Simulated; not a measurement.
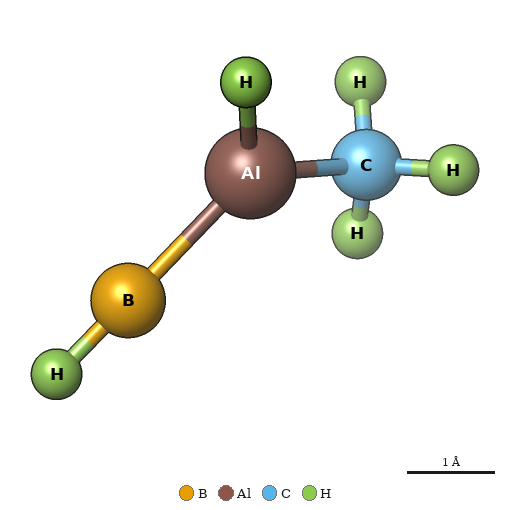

Depth is shown by fading: the farther an atom, the more it takes the colour of the background. State: neutral, doublet. Computed geometry: PBE0-D4/def2-TZVP optimisation. No frequency run is at hand to confirm it as a minimum. Masses are those of the most abundant isotopes; constants are for the rigid equilibrium geometry.

Q: What kind of rotor is it, and what are its rotational constants in GHz?

A: An asymmetric top (Cs): A = 23.5, B = 5.47, C = 4.56 GHz. Ray's parameter κ is −0.90, close to the prolate limit.

Cost: the PBE0-D4/def2-TZVP relaxation behind this (8 atoms in its input) needed 2.1 min (wall time) on 2 threads of Intel Xeon Platinum 8175M. The host was shared, and the program was a development build.
